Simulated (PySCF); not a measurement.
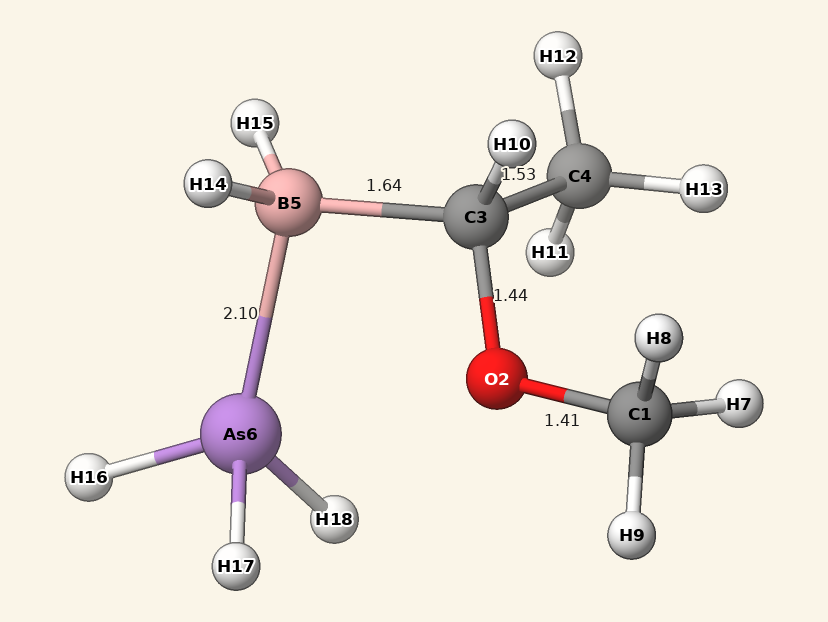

The numbers beside the sticks are distances in Å. Sticks don't show bond order. The computed structure is the end point of a GFN2-xTB optimisation. No frequency run is at hand to confirm it as a minimum.

### Which of the marked bonds are single, double, triple or aromatic?

C1–O2 single; O2–C3 single; C3–C4 single; C3–B5 single; B5–As6 single. This is one Lewis structure.

### Give the structure as SMILES.

CO[C@@H](C)[BH2-][AsH3+]

Time and hardware: the TDDFT PBE0/def2-SVPD run behind this (18 atoms in its input) needed 95 s on one thread of Arm Neoverse N1, with a peak memory of 0.89 GiB. The host was shared with other jobs, which can slow a run.
